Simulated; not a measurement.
Geometry relaxation of HF

System: HF.
Method: RKS PBE-D4/def2-SVPD.

Figures and captions count atoms from 1; the log counts them from 0 in places.

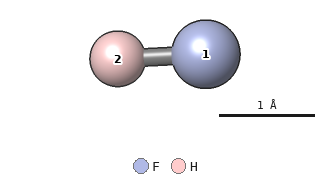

Figure 1. The structure as given in the input (ball-and-stick view, seen at a tilt; atoms are numbered from 1 in the order of the input). Bond lengths as drawn: F–H 0.93 Å.

Input file
```yaml
crystal:
  periodic: [false, false, false]
  atoms:
    - { symbol: F, position_ang: [0.0, 0.0, 0.038757] }
    - { symbol: H, position_ang: [0.0, 0.0, 0.971243] }
basis:
  gaussian: { orbitals: def2-SVPD }
hamiltonian:
  xc: pbe
  dispersion: d4
output:
  forces: true
relax:
  f_tol: 0.003
  max_steps: 120
```

Run as:
```bash
dft run input.yaml --threads 1 --pin off --max-ram 2560MiB --backend cpu --events-out ev --progress --plain --runs-dir out
```

Log
```
The last accepted step is kept in [file] (removed where the run ends without a failure and the disk answers)
Engine: dft, aarch64-unknown-linux-gnu
Functional definition: PBE
  parameter kappa = 0.804
  parameter beta = 0.06672455060314922
  exchange = pbe_x(kappa = kappa, mu = beta*pi^2/3)
  correlation = pbe_c(beta = beta)
249 factors; their error is unknown
mean field evaluation 1: about -2727.1225 eV, gradient 3.3e1 eV
mean field evaluation 2: about -2721.2583 eV, gradient 7.1e1 eV
mean field evaluation 4: about -2728.7582 eV, gradient 3.0e-1 eV
mean field evaluation 8: about -2728.7484 eV, gradient 8.7e-4 eV
mean field -2728.74836113 eV, -100.2796526594 hartree, gradient 5.5e-5 eV, S^2 0.000000; 0 other end points of the search recorded, 0 dependent functions left out
the calculation of the forces begins
reference -2728.74838799 eV, -100.2796536466 hartree; 5, 5 occupied and 26, 26 virtual orbitals, 249 factors
relax step   1: F+E_penalty+E_count = -2728.75026010 eV  Δ(F+E_penalty+E_count) = +0.000e0 eV  max|allowed force component| = 6.957e-4 eV/Å  Δτ_max = 0.0000 Å  (20 SCF iters, accepted)
Total energy: -2728.75028696 eV, -100.2797234325 hartree
Atom 0 at     0.000000     0.000000     0.038757 Å, force    -0.000000     0.000000     0.000696 eV/Å
Atom 1 at     0.000000     0.000000     0.971243 Å, force     0.000000    -0.000000    -0.000696 eV/Å
Dipole moment:     0.000000    -0.000000     0.373225 e Å
```

Key numbers

```csv
quantity,value
outcome,converged
total energy,−2728.7503 eV
mean-field energy,−2728.7484 eV
largest force (length of the vector),0.001 eV/Å
hardware,"1 thread of Arm Neoverse V1, 24 GiB of memory available, shared host"
peak memory,0.068 GiB
```

Notes

The input already met the tolerances, so nothing moved. 

Timing: the run behind this (2 atoms in its input) took 0.2 s of wall time on one thread of Arm Neoverse V1. The machine was shared with other jobs. The program was a development build.
